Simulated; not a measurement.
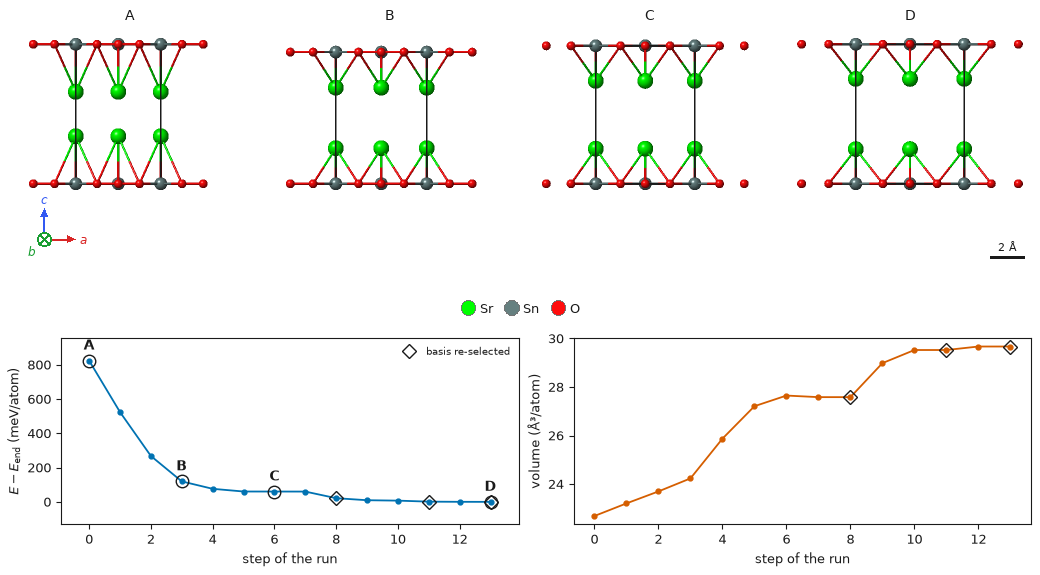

Frames of a relaxation of a crystal of Sr2SnO3 (a generated structure, set up in Cmmm) (coarse preliminary run), marked on the history of the run. The picture is a ball-and-stick view of the conventional cell (2 times the calculation's cell), seen along the b axis. Lengths and directions refer to the drawn axes.

All numbers below come from an electronic-structure code, DFT PBE, scalar-relativistic, plane waves, PAW. Set-up: plane-wave cutoff 420 eV; k-point mesh 4 × 4 × 2; occupations gaussian; smearing width 0.1 eV; no spin polarisation; cell and atoms relaxed; force threshold 0.04 eV/Å; at most 70 steps.

What happens along the run?

Answer. After 10 accepted moves (13 points after the start) the energy has fallen by 824 meV per atom. Largest force component: 4.9 eV/Å at the start, 0.012 eV/Å at the end. The pressure goes from 7.61 to −0.01 GPa. At 3 points the geometry stayed and the basis and grid were re-selected for the new cell (energy shift of 38.6 meV per atom at most each time). The largest moves relative to the cell, 0.77 Å, are those of Sr atoms. O and Sn stay in place. Cell: a 5.068 → 6.466 Å (+27.6 %), b 6.457 → 6.617 Å (+2.5 %), c 8.317 → 8.322 Å (+0.1 %). Volume +30.8 %. Some distances before and after: Sr–Sr 2.649 → 4.190 Å, O–Sr 2.834 → 2.066 Å, O–Sn 2.534 → 3.233 Å, O–Sr 3.499 → 3.101 Å. Bond angles that change, for instance: O–Sn–O 76.3° → 88.7°, O–Sn–O 103.7° → 91.3°. The space group stays Cmmm (No. 65). Energy changes below include the shifts from bases selected anew. From step 0 to 3: Sr atoms move most (0.55 Å), volume +6.8 %, energy −705 meV per atom. From step 3 to 6: Sr atoms move most (0.13 Å), volume +14.1 %, energy −59.2 meV per atom. From step 6 to 13: Sr atoms move most (0.05 Å), volume +7.3 %, energy −60.3 meV per atom.

```tsv
step	E − E(0), meV/atom	largest force component, eV/Å	pressure, GPa	volume, Å³/atom	note
0	0.00	4.8703	7.61	22.683	
1	-300.04	3.2969	5.10	23.202	
2	-556.32	2.3503	3.74	23.696	
3	-704.62	0.2596	4.89	24.233	
4	-747.89	0.3161	2.80	25.871	
5	-763.67	0.0321	0.64	27.209	
6	-763.84	0.0489	-0.13	27.648	
7	-764.02	0.0076	0.00	27.583	
8	-802.60	0.0133	1.58	27.583	same geometry, new basis
9	-814.48	0.0202	0.43	28.985	
10	-816.89	0.0183	0.00	29.525	
11	-822.82	0.0194	0.11	29.525	same geometry, new basis
12	-823.80	0.0116	-0.02	29.669	
13	-824.12	0.0120	-0.01	29.669	same geometry, new basis
```

Limits of the set-up: the k-point mesh may be coarse for a cell with partly filled bands.

Run time: the PBE cell relaxation behind this (6 atoms in its input) needed 33 s of wall time on one thread of Intel Xeon 6975P-C (Granite Rapids), with a peak memory of 0.46 GiB. Command: `dft run input.yaml --threads 1 --pin off --max-ram 2560MiB --backend cpu --events-out ev --progress --plain --runs-dir out`. The host was shared, so the time is rough. The program was a development build.
